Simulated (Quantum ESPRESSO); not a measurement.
**Carriers in ZnH2 (invented, CdI2 type)**

How do electrons and holes move in ZnH2 (invented, CdI2 type)? Find the band edges, their curvature and the transport coefficients against doping.

Program: Quantum ESPRESSO 7.5. Level of theory: DFT PBEsol, scalar-relativistic, plane waves, GBRV ultrasoft pseudopotentials. Results are calculated unless marked as measured.

## Step 1: The starting structure

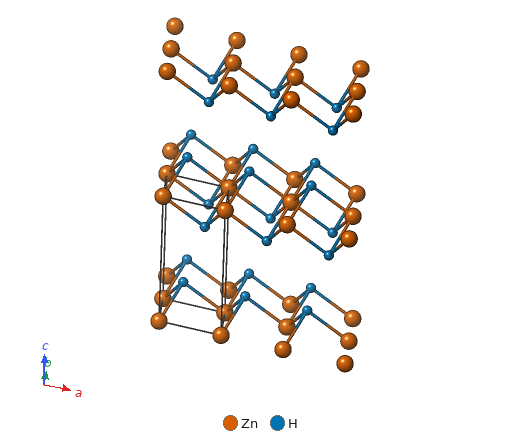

Start, viewed slightly off an axis; zinc orange, hydrogen blue. 3×2×2 cells are drawn. Bonds to atoms that aren't drawn are left out. Some periodic images of atoms are drawn too.

## Step 2: A first look on a coarse mesh

A coarse mesh with broad smearing shows cheaply whether there is a gap and how far the cell is from rest. The later settings follow from it.

probe.in

```
 &control
    calculation='scf',
    prefix='x',
    outdir='./tmp',
    pseudo_dir='./pseudo',
    tprnfor=.true.,
    tstress=.true.,
    verbosity='high',
 /
 &system
    ibrav=0,
    nat=3,
    ntyp=2,
    ecutwfc=45.0,
    ecutrho=270.0,
    occupations='smearing',
    smearing='gaussian',
    degauss=0.01,
 /
 &electrons
    conv_thr=1.0d-07,
    mixing_beta=0.7,
    electron_maxstep=100,
 /
ATOMIC_SPECIES
 Zn     65.3800  Zn.upf
 H       1.0080  H.upf
CELL_PARAMETERS angstrom
     3.026417123    0.000000000    0.000000000
    -1.513208562    2.620954111    0.000000000
     0.000000000    0.000000000    5.371060000
ATOMIC_POSITIONS crystal
 Zn     0.000000000   0.000000000   0.000000000
 H      0.333333333   0.666666667   0.230035000
 H      0.666666667   0.333333333   0.769965000
K_POINTS automatic
 6 6 4 0 0 0
```

On the command line:

```
$ OMP_NUM_THREADS=1 mpirun -n 4 pw.x -nk 4 -in probe.in > probe.out
```

Output:

```text
Program PWSCF v.7.5

     This program is part of the open-source Quantum ESPRESSO suite
     for quantum simulation of materials; please cite
         "P. Giannozzi et al., J. Phys.:Condens. Matter 21 395502 (2009);
         "P. Giannozzi et al., J. Phys.:Condens. Matter 29 465901 (2017);
         "P. Giannozzi et al., J. Chem. Phys. 152 154105 (2020);
     in publications or presentations arising from this work. More details at

     Message from routine setup:
     using ibrav=0 with symmetry is DISCOURAGED, use correct ibrav instead

     G-vector sticks info
     --------------------
     sticks:   dense  smooth     PW     G-vecs:    dense   smooth      PW
     Sum         595     409    121                21443    11695    2029

     Using Slab Decomposition

     bravais-lattice index     =            0
     lattice parameter (alat)  =       5.7191  a.u.
     unit-cell volume          =     287.5046 (a.u.)^3
     number of atoms/cell      =            3
     number of atomic types    =            2
     number of electrons       =        22.00
     number of Kohn-Sham states=           15
     kinetic-energy cutoff     =      45.0000  Ry
     charge density cutoff     =     270.0000  Ry
     scf convergence threshold =      1.0E-07
     mixing beta               =       0.7000
     number of iterations used =            8  plain     mixing
     Exchange-correlation= SLA  PW   PSX  PSC
                           (   1   4  10   8   0   0   0)

     celldm(1)=   5.719100  celldm(2)=   0.000000  celldm(3)=   0.000000
     celldm(4)=   0.000000  celldm(5)=   0.000000  celldm(6)=   0.000000

     crystal axes: (cart. coord. in units of alat)
               a(1) = (   1.000000   0.000000   0.000000 )
               a(2) = (  -0.500000   0.866025   0.000000 )
               a(3) = (   0.000000   0.000000   1.774726 )

     reciprocal axes: (cart. coord. in units 2 pi/alat)
               b(1) = (  1.000000  0.577350 -0.000000 )
               b(2) = (  0.000000  1.154701  0.000000 )
               b(3) = (  0.000000 -0.000000  0.563467 )

     PseudoPot. # 1 for Zn read from file:
     ./pseudo/Zn.upf
     Pseudo is Ultrasoft, Zval = 20.0
     Using radial grid of  943 points,  6 beta functions with:
                l(1) =   0
                l(2) =   0
                l(3) =   1
                l(4) =   1
                l(5) =   2
                l(6) =   2
     Q(r) pseudized with  8 coefficients,  rinner =    1.100   1.100   1.100
                                                       1.100   1.100

     PseudoPot. # 2 for H  read from file:
     ./pseudo/H.upf
     Pseudo is Ultrasoft, Zval =  1.0
     Using radial grid of  615 points,  2 beta functions with:
                l(1) =   0
                l(2) =   0
     Q(r) pseudized with  8 coefficients,  rinner =    0.700

     atomic species   valence    mass     pseudopotential
     Zn               20.00    65.38000     Zn( 1.00)
     H                 1.00     1.00800     H ( 1.00)

     12 Sym. Ops., with inversion, found

                                    s                        frac. trans.

      isym =  1     identity

 cryst.   s( 1) = (     1          0          0      )
                  (     0          1          0      )
                  (     0          0          1      )

 cart.    s( 1) = (  1.0000000 -0.0000000  0.0000000 )
                  (  0.0000000  1.0000000  0.0000000 )
                  (  0.0000000  0.0000000  1.0000000 )

      isym =  2     180 deg rotation - cart. axis [1,0,0]

 cryst.   s( 2) = (     1          0          0      )
                  (    -1         -1          0      )
                  (     0          0         -1      )

 cart.    s( 2) = (  1.0000000  0.0000000  0.0000000 )
                  (  0.0000000 -1.0000000  0.0000000 )
                  (  0.0000000  0.0000000 -1.0000000 )

      isym =  3     120 deg rotation - cryst. axis [0,0,1]

 cryst.   s( 3) = (     0          1          0      )
                  (    -1         -1          0      )
                  (     0          0          1      )

 cart.    s( 3) = ( -0.5000000 -0.8660254  0.0000000 )
                  (  0.8660254 -0.5000000  0.0000000 )
                  (  0.0000000  0.0000000  1.0000000 )

      isym =  4     120 deg rotation - cryst. axis [0,0,-1]

 cryst.   s( 4) = (    -1         -1          0      )
                  (     1          0          0      )
                  (     0          0          1      )

 cart.    s( 4) = ( -0.5000000  0.8660254  0.0000000 )
                  ( -0.8660254 -0.5000000  0.0000000 )
                  (  0.0000000  0.0000000  1.0000000 )

      isym =  5     180 deg rotation - cryst. axis [0,1,0]

 cryst.   s( 5) = (    -1         -1          0      )
[...]
cart.    s( 5) = ( -0.5000000 -0.8660254  0.0000000 )
[...]
isym =  6     180 deg rotation - cryst. axis [1,1,0]

 cryst.   s( 6) = (     0          1          0      )
[...]
cart.    s( 6) = ( -0.5000000  0.8660254  0.0000000 )
[...]
isym =  7     inversion

 cryst.   s( 7) = (    -1          0          0      )
[...]
cart.    s( 7) = ( -1.0000000  0.0000000  0.0000000 )
[...]
isym =  8     inv. 180 deg rotation - cart. axis [1,0,0]

 cryst.   s( 8) = (    -1          0          0      )
[...]
cart.    s( 8) = ( -1.0000000 -0.0000000  0.0000000 )
[...]
isym =  9     inv. 120 deg rotation - cryst. axis [0,0,1]

 cryst.   s( 9) = (     0         -1          0      )
[...]
cart.    s( 9) = (  0.5000000  0.8660254  0.0000000 )
[...]
isym = 10     inv. 120 deg rotation - cryst. axis [0,0,-1]

 cryst.   s(10) = (     1          1          0      )
[...]
cart.    s(10) = (  0.5000000 -0.8660254  0.0000000 )
[...]
isym = 11     inv. 180 deg rotation - cryst. axis [0,1,0]

 cryst.   s(11) = (     1          1          0      )
                  (     0         -1          0      )
                  (     0          0          1      )

 cart.    s(11) = (  0.5000000  0.8660254  0.0000000 )
                  (  0.8660254 -0.5000000  0.0000000 )
                  (  0.0000000  0.0000000  1.0000000 )

      isym = 12     inv. 180 deg rotation - cryst. axis [1,1,0]

 cryst.   s(12) = (     0         -1          0      )
                  (    -1          0          0      )
                  (     0          0          1      )

[...]
k = 0.0000-0.5774-0.2817 (  1476 PWs)   bands (ev):

[...]
occupation numbers
[...]
k = 0.1667 0.2887 0.0000 (  1470 PWs)   bands (ev):

[...]
occupation numbers
[...]
k = 0.1667 0.2887 0.1409 (  1465 PWs)   bands (ev):

[...]
occupation numbers
[...]
k = 0.1667 0.2887-0.2817 (  1456 PWs)   bands (ev):

[...]
occupation numbers
[...]
k = 0.1667 0.4811 0.0000 (  1457 PWs)   bands (ev):

[...]
occupation numbers
[...]
k = 0.1667 0.4811 0.1409 (  1474 PWs)   bands (ev):

[...]
occupation numbers
[...]
k = 0.1667 0.4811-0.2817 (  1474 PWs)   bands (ev):

[...]
occupation numbers
[...]
k = 0.3333 0.5774 0.0000 (  1452 PWs)   bands (ev):

[...]
occupation numbers
[...]
k = 0.3333 0.5774 0.1409 (  1479 PWs)   bands (ev):

[...]
occupation numbers
[...]
k = 0.3333 0.5774-0.2817 (  1506 PWs)   bands (ev):

  -123.0971 -77.4331 -77.4252 -77.4252  -4.6042  -4.6042  -4.3744  -4.3744
    -4.2243   0.7722   0.7722   3.1064   6.7611   6.7611   7.4520

     occupation numbers
     1.0000   1.0000   1.0000   1.0000   1.0000   1.0000   1.0000   1.0000
     1.0000   1.0000   1.0000   0.0000   0.0000   0.0000   0.0000

          k = 0.0000 0.1925-0.1409 (  1453 PWs)   bands (ev):

  -123.0973 -77.4332 -77.4226 -77.4217  -5.2118  -4.5047  -4.3452  -4.3418
    -4.2302  -4.2121  -0.7815   6.2525   9.9035  11.7269  13.6973

     occupation numbers
     1.0000   1.0000   1.0000   1.0000   1.0000   1.0000   1.0000   1.0000
     1.0000   1.0000   1.0000   0.0000   0.0000   0.0000   0.0000

          k = 0.0000 0.3849-0.1409 (  1460 PWs)   bands (ev):

  -123.0972 -77.4330 -77.4252 -77.4224  -4.8625  -4.5342  -4.2829  -4.2466
    -4.1505  -3.1222   0.6916   5.4003   6.7869   9.8352  11.9337

     occupation numbers
     1.0000   1.0000   1.0000   1.0000   1.0000   1.0000   1.0000   1.0000
     1.0000   1.0000   1.0000   0.0000   0.0000   0.0000   0.0000

          k =-0.1667 0.4811-0.1409 (  1474 PWs)   bands (ev):

  -123.0971 -77.4330 -77.4259 -77.4234  -4.8058  -4.5192  -4.3660  -4.2693
    -4.1768  -1.4294   1.2160   4.2466   6.1080   8.5466   9.8663

     occupation numbers
     1.0000   1.0000   1.0000   1.0000   1.0000   1.0000   1.0000   1.0000
     1.0000   1.0000   1.0000   0.0000   0.0000   0.0000   0.0000

     the Fermi energy is     1.9528 ev

!    total energy              =    -463.42407199 Ry
     estimated scf accuracy    <       0.00000006 Ry
     smearing contrib. (-TS)   =      -0.00000000 Ry
     internal energy E=F+TS    =    -463.42407199 Ry

     The total energy is F=E-TS. E is the sum of the following terms:
     one-electron contribution =    -542.55046544 Ry
     hartree contribution      =     271.50686885 Ry
     xc contribution           =     -42.85692883 Ry
     ewald contribution        =    -149.52354657 Ry

     convergence has been achieved in   6 iterations

     Forces acting on atoms (cartesian axes, Ry/au):

     atom    1 type  1   force =     0.00000000   -0.00000000    0.00000000
     atom    2 type  2   force =     0.00000000   -0.00000000   -0.04660703
     atom    3 type  2   force =     0.00000000    0.00000000    0.04660703
     The non-local contrib.  to forces
     atom    1 type  1   force =     0.00000000    0.00000000    0.00000000
     atom    2 type  2   force =    -0.00000000    0.00000000   -0.02894620
     atom    3 type  2   force =     0.00000000    0.00000000    0.02894620
     The ionic contribution  to forces
     atom    1 type  1   force =    -0.00000000   -0.00000000   -0.00000000
     atom    2 type  2   force =     0.00000000   -0.00000000    3.67896314
     atom    3 type  2   force =    -0.00000000    0.00000000   -3.67896314
     The local contribution  to forces
     atom    1 type  1   force =    -0.00000000   -0.00000000    0.00000000
     atom    2 type  2   force =     0.00000000   -0.00000000   -3.69662585
     atom    3 type  2   force =    -0.00000000    0.00000000    3.69662585
     The core correction contribution to forces
     atom    1 type  1   force =     0.00000000    0.00000000    0.00000000
     atom    2 type  2   force =     0.00000000    0.00000000    0.00000000
     atom    3 type  2   force =     0.00000000    0.00000000    0.00000000
     The Hubbard contrib.    to forces
     atom    1 type  1   force =     0.00000000    0.00000000    0.00000000
     atom    2 type  2   force =     0.00000000    0.00000000    0.00000000
     atom    3 type  2   force =     0.00000000    0.00000000    0.00000000
     The SCF correction term to forces
     atom    1 type  1   force =     0.00000000   -0.00000000   -0.00000000
     atom    2 type  2   force =    -0.00000000    0.00000000    0.00000188
     atom    3 type  2   force =     0.00000000   -0.00000000   -0.00000188

     Total force =     0.065912     Total SCF correction =     0.000003

     Computing stress (Cartesian axis) and pressure

          total   stress  (Ry/bohr**3)                   (kbar)     P=     -133.75
  -0.00094365  -0.00000000   0.00000000         -138.82       -0.00        0.00
  -0.00000000  -0.00094365  -0.00000000           -0.00     -138.82       -0.00
   0.00000000  -0.00000000  -0.00084040            0.00       -0.00     -123.63

     kinetic stress (kbar)  14191.90      0.00      0.00
                                0.00  14191.90      0.00
                                0.00      0.00  14282.83

     local   stress (kbar) -76348.07      0.00     -0.00
                                0.00 -76348.07      0.00
                               -0.00      0.00  73141.99

     nonloc. stress (kbar)  -1639.26     -0.00      0.00
                               -0.00  -1639.26      0.00
                                0.00      0.00  -1653.99

     hartree stress (kbar)  69517.72     -0.00     -0.00
                               -0.00  69517.72     -0.00
                               -0.00     -0.00   -115.79

     exc-cor stress (kbar)  -6996.45     -0.00     -0.00
                               -0.00  -6996.45     -0.00
                               -0.00     -0.00  -7002.51

     corecor stress (kbar)      0.00      0.00      0.00
                                0.00      0.00      0.00
                                0.00      0.00      0.00

     ewald   stress (kbar)   1135.35     -0.00      0.00
                               -0.00   1135.35     -0.00
                                0.00     -0.00 -78776.15

     hubbard stress (kbar)      0.00      0.00      0.00
                                0.00      0.00      0.00
                                0.00      0.00      0.00

     DFT-D   stress (kbar)      0.00      0.00      0.00
[...]
XDM     stress (kbar)      0.00      0.00      0.00
[...]
dft-nl  stress (kbar)      0.00      0.00      0.00
                                0.00      0.00      0.00
                                0.00      0.00      0.00

     TS-vdW  stress (kbar)      0.00      0.00      0.00
                                0.00      0.00      0.00
                                0.00      0.00      0.00

     MDB     stress (kbar)      0.00      0.00      0.00
                                0.00      0.00      0.00
                                0.00      0.00      0.00

     3D-RISM stress (kbar)      0.00      0.00      0.00
                                0.00      0.00      0.00
                                0.00      0.00      0.00

     Writing all to output data dir ./tmp/x.save/ :
     XML data file, charge density, pseudopotentials, collected wavefunctions

   JOB DONE.
```

It took 2.5 s on 4 MPI ranks of Arm Neoverse V1, shared host; peak memory 0.08 GiB.

A gap read on the k-mesh alone can miss the band edges.

Numbers from this step:

```yaml
free_energy: -6305.2057 eV
energy_per_atom: -2101.7352 eV
volume_per_atom: 14.20 Å³
pressure: -13.38 GPa
gap_on_the_ground_state_mesh: 1.666 eV
```

Force by atom:

```
atom  x (eV/Å)  y (eV/Å)  z (eV/Å)  size
 Zn1      0.00      0.00      0.00  0.00
  H2      0.00      0.00     -1.20  1.20
  H3      0.00      0.00      1.20  1.20
```

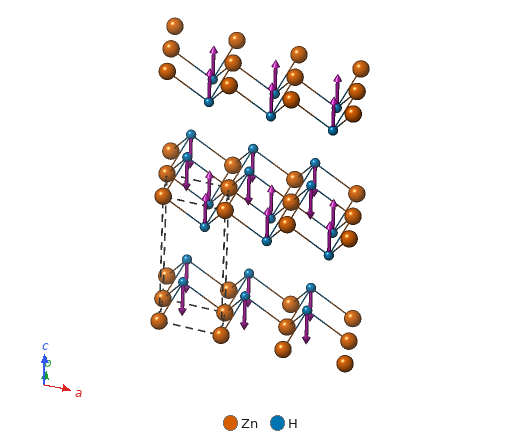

Force as arrows, the longest 1.20 eV/Å. Bonds to atoms that aren't drawn are left out. 3×2×2 cells are drawn. Some periodic images of atoms are drawn too.

The cell starts stretched (-13.4 GPa), and the mesh shows a gap of 1.67 eV.

(Part 1 of 7 ends here.)

[Launcher and loader lines and one remark on files are left out of these logs.]

[Logs are printed without paths, hosts, clocks, repeated set-up lines and the standing remarks that a program may print on its own settings, such as how far it seeks lower states.]

[Hosts, paths, dates, database ids (printed as entryN), source tags and the programs' standing remarks are cut or masked in the printed files.]
